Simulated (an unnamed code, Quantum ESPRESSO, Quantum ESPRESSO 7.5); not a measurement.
**Complex bands of CuCl, zinc blende type, lattice constant set to 5.126 Å**

How good a tunnel barrier is CuCl, zinc blende type, lattice constant set to 5.126 Å?

Calculated with Quantum ESPRESSO 7.5; plane-wave DFT, LDA, GBRV ultrasoft pseudopotentials (cross-check by the unnamed code with PAW datasets).

### 1. Starting point

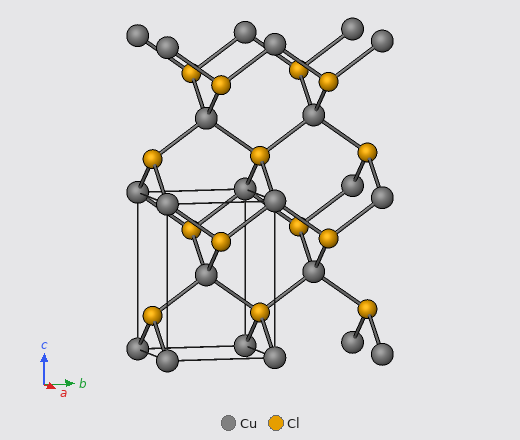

The starting structure, seen from the side, with the c axis up (copper grey, chlorine orange). 1×2×2 cells are drawn. Some periodic images of atoms are drawn too.

### 2. SCF with pw.x

pwcond needs a cell whose third axis lies along the current and stands perpendicular to the other two.

The input, scf.in:

```
&control
  prefix = 'scf'
  outdir = './out'
  pseudo_dir = './pseudo'
  calculation = 'scf'
  tprnfor = .true.
/
&system
  ibrav = 0
  nat = 4
  ntyp = 2
  ecutwfc = 40
  ecutrho = 200
  occupations = 'fixed'
  nbnd = 30
/
&electrons
  conv_thr = 1e-09
  mixing_beta = 0.6
  electron_maxstep = 120
/
ATOMIC_SPECIES
  Cu  63.5460  cu_lda_v1.2.uspp.F.UPF
  Cl  35.4500  cl_lda_v1.4.uspp.F.UPF
CELL_PARAMETERS angstrom
  3.62462936036224 0.00000000000000 0.00000000000000
  0.00000000000000 3.62462936036224 0.00000000000000
  0.00000000000000 0.00000000000000 5.12600000000000
ATOMIC_POSITIONS crystal
  Cu  0.000000000000 0.000000000000 0.000000000000
  Cl  0.500000000000 0.000000000000 0.250000000000
  Cu  0.500000000000 0.500000000000 0.500000000000
  Cl  0.000000000000 0.500000000000 0.750000000000
K_POINTS automatic
  6 6 6 0 0 0
```

The run is started by

```sh
OMP_NUM_THREADS=1 mpirun -n 2 pw.x -nk 2 -in scf.in > scf.out
```

Output:

```text
Program PWSCF v.7.5 starts
[citation notice left out]

     Parallel version (MPI & OpenMP), running on       2 processor cores
     Number of MPI processes:                 2
     Threads/MPI process:                     1

     MPI processes distributed on     1 nodes
[...]
Current dimensions of program PWSCF are:
     Max number of different atomic species (ntypx) = 10
     Max number of k-points (npk) =  40000
     Max angular momentum in pseudopotentials (lmaxx) =  4
     Found identity + ( -0.5000 -0.5000 -0.5000) symmetry
     This is a supercell, fractional translations are disabled
     Message from routine setup:
     using ibrav=0 with symmetry is DISCOURAGED, use correct ibrav instead

     K-points division:     npool     =       2
     Subspace diagonalization in iterative solution of the eigenvalue problem:
     a serial algorithm will be used

     G-vector sticks info
     --------------------
     sticks:   dense  smooth     PW     G-vecs:    dense   smooth      PW
     Sum         749     593    185                21815    15567    2725

     Using Slab Decomposition

     bravais-lattice index     =            0
     lattice parameter (alat)  =       6.8496  a.u.
     unit-cell volume          =     454.4671 (a.u.)^3
     number of atoms/cell      =            4
     number of atomic types    =            2
     number of electrons       =        52.00
     number of Kohn-Sham states=           30
     kinetic-energy cutoff     =      40.0000  Ry
     charge density cutoff     =     200.0000  Ry
     scf convergence threshold =      1.0E-09
     mixing beta               =       0.6000
     number of iterations used =            8  plain     mixing
     Exchange-correlation=  SLA  PZ   NOGX NOGC
                           (   1   1   0   0   0   0   0)

     celldm(1)=   6.849557  celldm(2)=   0.000000  celldm(3)=   0.000000
     celldm(4)=   0.000000  celldm(5)=   0.000000  celldm(6)=   0.000000

     crystal axes: (cart. coord. in units of alat)
               a(1) = (   1.000000   0.000000   0.000000 )
               a(2) = (   0.000000   1.000000   0.000000 )
               a(3) = (   0.000000   0.000000   1.414214 )

     reciprocal axes: (cart. coord. in units 2 pi/alat)
               b(1) = (  1.000000  0.000000  0.000000 )
               b(2) = (  0.000000  1.000000  0.000000 )
               b(3) = (  0.000000  0.000000  0.707107 )

     PseudoPot. # 1 for Cu read from file:
     ./pseudo/cu_lda_v1.2.uspp.F.UPF
     Pseudo is Ultrasoft + core correction, Zval = 19.0
     Generated by new atomic code, or converted to UPF format
     Using radial grid of  867 points,  6 beta functions with:
                l(1) =   0
                l(2) =   0
                l(3) =   1
                l(4) =   1
                l(5) =   2
                l(6) =   2
     Q(r) pseudized with  8 coefficients,  rinner =    1.150   1.150   1.150
                                                       1.150   1.150

     PseudoPot. # 2 for Cl read from file:
     ./pseudo/cl_lda_v1.4.uspp.F.UPF
     Pseudo is Ultrasoft + core correction, Zval =  7.0
     Generated by new atomic code, or converted to UPF format
     Using radial grid of  909 points,  6 beta functions with:
                l(1) =   0
                l(2) =   0
                l(3) =   1
                l(4) =   1
                l(5) =   2
                l(6) =   2
     Q(r) pseudized with  8 coefficients,  rinner =    1.300   1.300   1.300
                                                       1.300   1.300

     atomic species   valence    mass     pseudopotential
     Cu               19.00    63.54600     Cu( 1.00)
     Cl                7.00    35.45000     Cl( 1.00)

      8 Sym. Ops. (no inversion) found

   Cartesian axes

     site n.     atom                  positions (alat units)
         1        Cu     tau(   1) = (   0.0000000   0.0000000   0.0000000  )
         2        Cl     tau(   2) = (   0.5000000   0.0000000   0.3535534  )
         3        Cu     tau(   3) = (   0.5000000   0.5000000   0.7071068  )
         4        Cl     tau(   4) = (   0.0000000   0.5000000   1.0606602  )

     number of k points=    40
                       cart. coord. in units 2pi/alat
        k(    1) = (   0.0000000   0.0000000   0.0000000), wk =   0.0092593
        k(    2) = (   0.0000000   0.0000000   0.1178511), wk =   0.0185185
        k(    3) = (   0.0000000   0.0000000   0.2357023), wk =   0.0185185
        k(    4) = (   0.0000000   0.0000000  -0.3535534), wk =   0.0092593
        k(    5) = (   0.0000000   0.1666667   0.0000000), wk =   0.0370370
        k(    6) = (   0.0000000   0.1666667   0.1178511), wk =   0.0740741
        k(    7) = (   0.0000000   0.1666667   0.2357023), wk =   0.0740741
        k(    8) = (   0.0000000   0.1666667  -0.3535534), wk =   0.0370370
        k(    9) = (   0.0000000   0.3333333   0.0000000), wk =   0.0370370
        k(   10) = (   0.0000000   0.3333333   0.1178511), wk =   0.0740741
[...]
k(   40) = (  -0.5000000  -0.5000000  -0.3535534), wk =   0.0092593

     Dense  grid:    21815 G-vectors     FFT dimensions: (  32,  32,  45)

     Smooth grid:    15567 G-vectors     FFT dimensions: (  27,  27,  40)

     Estimated max dynamical RAM per process >      67.72 MB

     Estimated total dynamical RAM >     130.12 MB

     Initial potential from superposition of free atoms

     starting charge      50.0000, renormalised to      52.0000

     negative rho (up, down):  3.156E-02 0.000E+00
     Starting wfcs are   34 randomized atomic wfcs

     total cpu time spent up to now is        1.4 secs

     per-process dynamical memory:    49.7 Mb

     Self-consistent Calculation

     iteration #  1     ecut=    40.00 Ry     beta= 0.60
     Davidson diagonalization with overlap
     ethr =  1.00E-02,  avg # of iterations =  4.0

     negative rho (up, down):  2.919E-02 0.000E+00

     total cpu time spent up to now is        2.9 secs

     total energy              =    -872.29938905 Ry
     estimated scf accuracy    <       2.42197934 Ry

     iteration #  2     ecut=    40.00 Ry     beta= 0.60
[...]
negative rho (up, down):  2.892E-02 0.000E+00

[...]
total energy              =    -873.12108254 Ry
     estimated scf accuracy    <       5.78940659 Ry

     iteration #  3     ecut=    40.00 Ry     beta= 0.60
[...]
negative rho (up, down):  2.893E-02 0.000E+00

[...]
total energy              =    -873.70823310 Ry
     estimated scf accuracy    <       0.30874010 Ry

     iteration #  4     ecut=    40.00 Ry     beta= 0.60
[...]
negative rho (up, down):  2.852E-02 0.000E+00

[...]
total energy              =    -873.77844441 Ry
     estimated scf accuracy    <       0.00462078 Ry

     iteration #  5     ecut=    40.00 Ry     beta= 0.60
[...]
negative rho (up, down):  2.842E-02 0.000E+00

[...]
total energy              =    -873.78327028 Ry
     estimated scf accuracy    <       0.02636034 Ry

     iteration #  6     ecut=    40.00 Ry     beta= 0.60
[...]
negative rho (up, down):  2.825E-02 0.000E+00

[...]
total energy              =    -873.77987676 Ry
     estimated scf accuracy    <       0.01428597 Ry

     iteration #  7     ecut=    40.00 Ry     beta= 0.60
[...]
negative rho (up, down):  2.816E-02 0.000E+00

[...]
total energy              =    -873.78144778 Ry
     estimated scf accuracy    <       0.00031582 Ry

     iteration #  8     ecut=    40.00 Ry     beta= 0.60
[...]
negative rho (up, down):  2.808E-02 0.000E+00

[...]
total energy              =    -873.78158712 Ry
     estimated scf accuracy    <       0.00010685 Ry

     iteration #  9     ecut=    40.00 Ry     beta= 0.60
[...]
negative rho (up, down):  2.805E-02 0.000E+00

[...]
total energy              =    -873.78157897 Ry
     estimated scf accuracy    <       0.00004972 Ry

     iteration # 10     ecut=    40.00 Ry     beta= 0.60
[...]
negative rho (up, down):  2.804E-02 0.000E+00

[...]
total energy              =    -873.78158496 Ry
     estimated scf accuracy    <       0.00000412 Ry

     iteration # 11     ecut=    40.00 Ry     beta= 0.60
[...]
negative rho (up, down):  2.803E-02 0.000E+00

[...]
total energy              =    -873.78158622 Ry
     estimated scf accuracy    <       0.00000017 Ry

     iteration # 12     ecut=    40.00 Ry     beta= 0.60
[...]
negative rho (up, down):  2.801E-02 0.000E+00

[...]
total energy              =    -873.78158629 Ry
     estimated scf accuracy    <       0.00000013 Ry

     iteration # 13     ecut=    40.00 Ry     beta= 0.60
[...]
negative rho (up, down):  2.801E-02 0.000E+00

[...]
total energy              =    -873.78158627 Ry
     estimated scf accuracy    <       0.00000011 Ry

     iteration # 14     ecut=    40.00 Ry     beta= 0.60
[...]
negative rho (up, down):  2.801E-02 0.000E+00

[...]
total energy              =    -873.78158627 Ry
     estimated scf accuracy    <       0.00000003 Ry

     iteration # 15     ecut=    40.00 Ry     beta= 0.60
[...]
negative rho (up, down):  2.801E-02 0.000E+00

[...]
total energy              =    -873.78158628 Ry
     estimated scf accuracy    <          3.0E-09 Ry

     iteration # 16     ecut=    40.00 Ry     beta= 0.60
[...]
negative rho (up, down):  2.801E-02 0.000E+00

[...]
End of self-consistent calculation

          k = 0.0000 0.0000 0.0000 (  1923 PWs)   bands (ev):

  -101.7132-101.7131 -59.6025 -59.6019 -59.6019 -59.6013 -59.6013 -59.6011
    -8.6839  -7.7582   1.5217   3.4216   3.4216   3.4373   3.4375   3.4375
     6.6978   6.9218   6.9219   7.0944   7.1839   7.4566   7.4566   9.1159
     9.1160   9.1160   9.8480  12.2919  13.6552  15.6149

          k = 0.0000 0.0000 0.1179 (  1931 PWs)   bands (ev):

  -101.7132-101.7131 -59.6024 -59.6019 -59.6019 -59.6013 -59.6013 -59.6012
    -8.6277  -7.8270   1.6179   3.2576   3.4198   3.4198   3.4338   3.4338
     6.6233   6.8848   6.9391   7.1661   7.3357   7.5504   7.5504   8.8572
     8.9777   8.9777  10.3945  12.3400  13.7165  15.2774

          k = 0.0000 0.0000 0.2357 (  1928 PWs)   bands (ev):

  -101.7132-101.7131 -59.6022 -59.6018 -59.6018 -59.6015 -59.6015 -59.6015
    -8.4705  -8.0093   1.8967   2.8231   3.4172   3.4172   3.4256   3.4256
     6.6014   6.7885   6.9865   7.1176   7.7778   7.8152   7.8152   8.5415
     8.6286   8.6286  11.3768  12.4419  13.8194  14.5722

          k = 0.0000 0.0000-0.3536 (  1964 PWs)   bands (ev):

  -101.7132-101.7131 -59.6019 -59.6018 -59.6017 -59.6017 -59.6016 -59.6016
    -8.2462  -8.2462   2.3233   2.3233   3.4186   3.4186   3.4186   3.4186
     6.6745   6.6745   7.0517   7.0518   8.2018   8.2018   8.2018   8.2018
     8.2024   8.2025  12.2298  12.2298  13.9956  13.9956

          k = 0.0000 0.1667 0.0000 (  1930 PWs)   bands (ev):

  -101.7132-101.7131 -59.6024 -59.6020 -59.6018 -59.6016 -59.6013 -59.6012
    -8.5743  -7.7602   1.7152   3.0421   3.0698   3.4207   3.4461   3.4657
     6.6205   6.8802   6.9318   7.0427   7.0887   7.5816   7.6287   8.5893
     8.8274   9.0484  10.7389  12.7973  14.1830  15.2498

          k = 0.0000 0.1667 0.1179 (  1931 PWs)   bands (ev):

  -101.7132-101.7131 -59.6024 -59.6020 -59.6018 -59.6016 -59.6014 -59.6012
    -8.5236  -7.8190   1.7546   2.8825   3.0977   3.4437   3.4608   3.4610
     6.6474   6.9034   6.9036   7.1006   7.1039   7.6859   7.7135   8.3445
     8.9262   8.9263  10.9743  12.8677  14.2071  15.2210

[...]
highest occupied, lowest unoccupied level (ev):     9.1160    9.8480

!    total energy              =    -873.78158628 Ry
     estimated scf accuracy    <          6.0E-10 Ry

     The total energy is the sum of the following terms:
     one-electron contribution =    -736.69630565 Ry
     hartree contribution      =     390.75644251 Ry
     xc contribution           =     -95.68203721 Ry
     ewald contribution        =    -432.15968592 Ry

     convergence has been achieved in  16 iterations

     negative rho (up, down):  2.801E-02 0.000E+00

     Forces acting on atoms (cartesian axes, Ry/au):

     atom    1 type  1   force =     0.00000000    0.00000000    0.00000000
     atom    2 type  2   force =     0.00000000    0.00000000    0.00000102
     atom    3 type  1   force =     0.00000000    0.00000000    0.00000000
     atom    4 type  2   force =     0.00000000    0.00000000   -0.00000102

     Total force =     0.000001     Total SCF correction =     0.000016
     SCF correction compared to forces is large: reduce conv_thr to get better values

[...]
=------------------------------------------------------------------------------=
   JOB DONE.
=------------------------------------------------------------------------------=
```

It took 23 s on 2 MPI ranks of Intel Xeon Platinum 8375C at 2.90GHz (Ice Lake), shared host; peak memory 0.23 GiB.

Read from the output:

```
free energy                          : -11888.4041 eV
valence top, on the run's zero       : 9.116 eV
conduction bottom, on the run's zero : 9.848 eV
gap by band count                    : 0.7320 eV
```

The program's own clock; routines nest. Time by routine:

```tsv
routine	wall time (s)	calls
PWSCF	22.49	1
electrons	20.89	1
c_bands	17.28	16
cegterg	15.41	320
h_psi	10.96	1426
fftw	9.87	61788
vloc_psi	9.21	1426
sum_band	2.92	16
calbec	1.23	1826
init_run	1.2	1
cdiaghg	1.08	1406
h_psi:calbec	0.89	1426
add_vuspsi	0.76	1426
s_psi	0.74	1426
```

The run needed 16 iterations to bring the estimated error under 1e-09 Ry.

(Part 1 of 4 ends here.)

[Logs are printed without paths, hosts, clocks, repeated set-up lines and the standing remarks that a program may print on its own settings, such as how far it seeks lower states.]

[Hosts, paths, dates, database ids (printed as entryN), source tags and the programs' standing remarks are cut or masked in the printed files.]

[Maps of the electrostatic potential energy from the unnamed code leave out the sawtooth potential of an applied field or a dipole correction, so their vacuum need not be flat; planar profiles and work functions include it.]
